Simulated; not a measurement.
# Density of states of amorphous C:H with 35 at. % H by PBE and r²SCAN

Amorphous C:H with 35 at. % H. The cell has 108 atoms. It was melted and quenched with a machine-learned potential, then relaxed with PBE. The same atoms were then run with PBE and r²SCAN, each at the Γ point alone. Each curve has its zero at its own highest filled level.

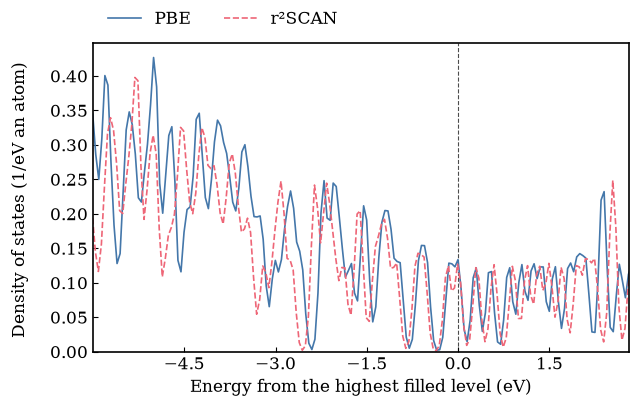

| functional | gap (eV) |
| --- | --- |
| PBE | 0.28 |
| r²SCAN | 0.31 |

From PBE to r²SCAN the gap grows by 0.03 eV, from 0.28 to 0.31 eV.

Unless a measurement is named, the values are calculated.

Wall times of the underlying runs (SCF and DOS, H19C35, 108 atoms, k-mesh 1×1×1), all on 4 threads of Arm Neoverse V2, shared host:

| level | cutoff | wall time |
| --- | --- | --- |
| PBE+D3(BJ) | 420 eV | 12 s |
| r2SCAN+D3(BJ) | 500 eV | 34 s |
